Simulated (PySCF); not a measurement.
Input file:

```
{"job": {"kind": "uv", "xc": "PBE0", "basis": "def2-SVPD", "nstates": 6, "ntriplets": 2}, "charge": 0, "multiplicity": 1}
C      2.526616     0.777340    -0.823312
O      1.752796    -0.019443     0.040610
C      0.397303    -0.069348    -0.330415
C     -0.320738    -0.970799     0.676000
O     -1.695272    -1.155832     0.369663
C     -2.504413    -0.113533     0.626287
F     -3.760807    -0.562691     0.746952
F     -2.536507     0.783651    -0.401082
H      2.152681     1.807645    -0.853848
H      3.538349     0.768676    -0.424710
H      2.528984     0.372557    -1.842032
H      0.280521    -0.483714    -1.343035
H     -0.036668     0.942845    -0.323894
H      0.116282    -1.969563     0.646607
H     -0.205055    -0.557894     1.685777
H     -2.241670     0.459045     1.539022
```

Run with:

```sh
OMP_NUM_THREADS=1 python probes_run.py task.json out
```

Geometry: GFN2-xTB.

Method: PBE0/def2-SVPD, SCF density, gas phase in PySCF.

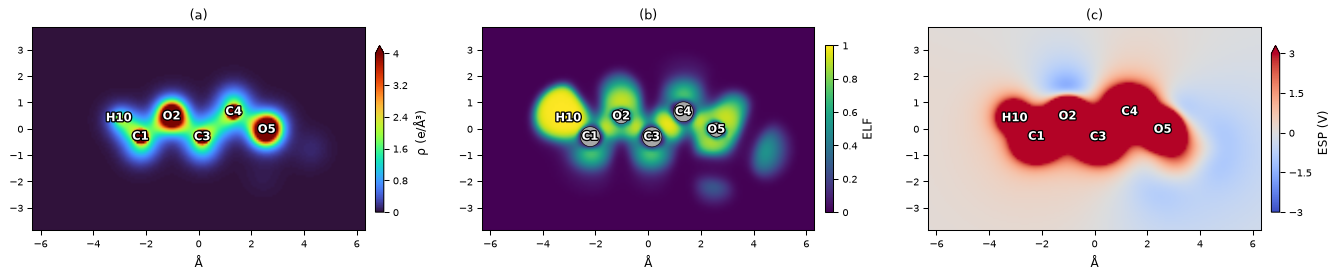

C4H8F2O2 (SMILES COCCOC(F)F). (a) total electron density; (b) ELF; (c) molecular electrostatic potential on the plane of atoms O2, C1 and H10. Grey discs cover the atomic cores in the ELF map.

**Read the bonding off the picture.**

- The section cuts through C, O and H sites.
- C–C (1.53 Å): the density is about 1.7 e/Å³ at the midpoint; the ELF peaks at about 0.95 between the atoms, as expected for localised, covalent bonding.
- C–H (1.09 Å): ρ at the midpoint is about 2 e/Å³; the ELF climbs to about 1 towards the hydrogen, as it does in any bond to H (a covalent bond by its length).
- C–O (1.41 Å): ρ at the midpoint is about 2.1 e/Å³, with its minimum of 1.8 e/Å³ about 0.5 Å from C; the ELF peaks at about 0.90 between the atoms; a shared but strongly polarised pair.
- The ELF also peaks beside O5 and O2, away from the bonds: lone-pair regions.
- Outside the dense part of the molecule the potential is most negative (−1.5 V) near O2.

The TDDFT PBE0/def2-SVPD run behind this (16 atoms in its input) needed 48 s of wall time on one thread of Arm Neoverse V2, with a peak memory of 0.91 GiB. The host was shared with other jobs, which can slow a run.
